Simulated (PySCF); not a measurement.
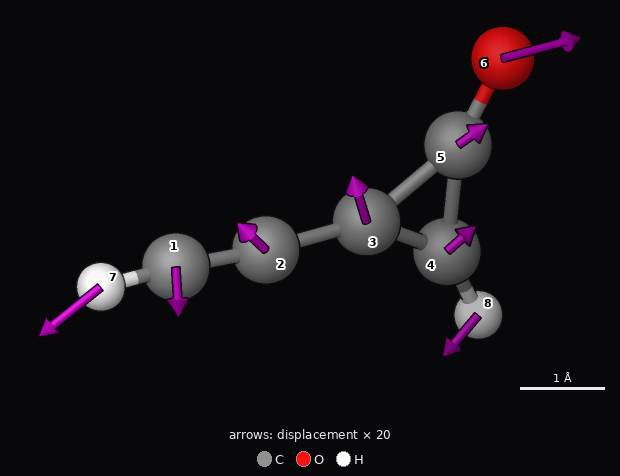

This is a relaxation of C5H2O. The starting structure is drawn; purple arrows show the displacements, 20 times their true length. The two geometries are superimposed by the best rigid fit.

Style: ball-and-stick. Shown at a tilt.

The start comes from GFN2-xTB. Its atoms were then displaced at random by about 0.01 Å.

These are results of PBE0-D3(BJ)/def2-SVP geometry optimisation, gas phase in PySCF, not measurements. 

Q: What did the optimiser do to the structure, and how much energy did it gain?

A: The energy falls by 0.114 eV in 7 geometry steps. O6 moves most after the best rigid fit: 0.058 Å. Largest moves by element: O 0.058 Å, H 0.049 Å, C 0.037 Å. Some distances before and after: C3–C4 1.316 → 1.355 Å, C1–H7 1.039 → 1.075 Å, C1–C2 1.233 → 1.215 Å, C4–H8 1.076 → 1.092 Å. Bond angles that change, for instance: C5–C4–H8 150.2° → 153.3°, C2–C1–H7 176.5° → 179.4°, C3–C4–H8 146.3° → 143.5°.

The PBE0-D3(BJ)/def2-SVP geometry optimisation behind this (8 atoms in its input) took 23 s on one thread of Intel Xeon Platinum 8488C, with a peak memory of 0.38 GiB. The host was shared with other jobs.
